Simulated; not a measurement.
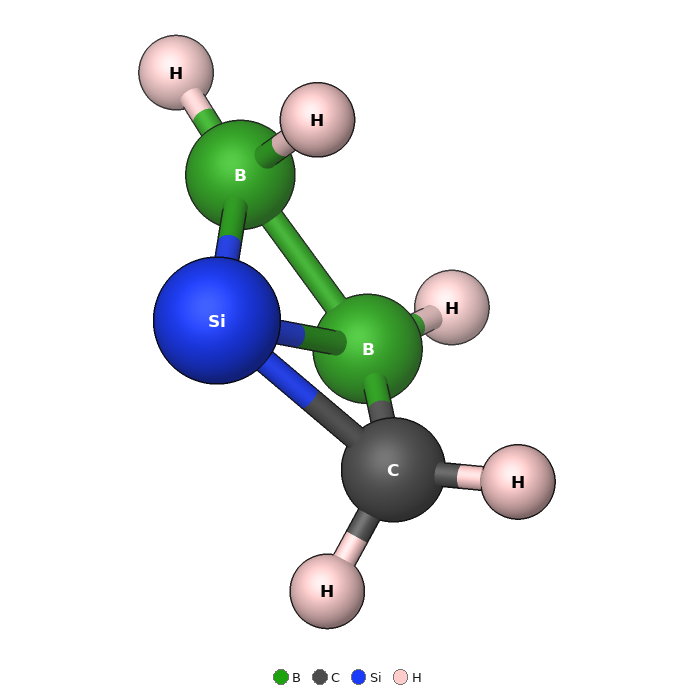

State: charge +1, singlet. The geometry was computed by an optimisation with PBE0-D4/def2-TZVP. No frequency run is at hand to confirm it as a minimum. Method: RKS B3LYP-D4/def2-TZVPP.

Predict the main results.

The species is CH₅B₂Si⁺.
- dispersion correction: −25.5 kJ/mol

The B3LYP-D4/def2-TZVPP run behind this (9 atoms in its input) needed 3.7 s of wall time on 2 threads of Arm Neoverse V1. The host was shared with other jobs. The program was a development build.
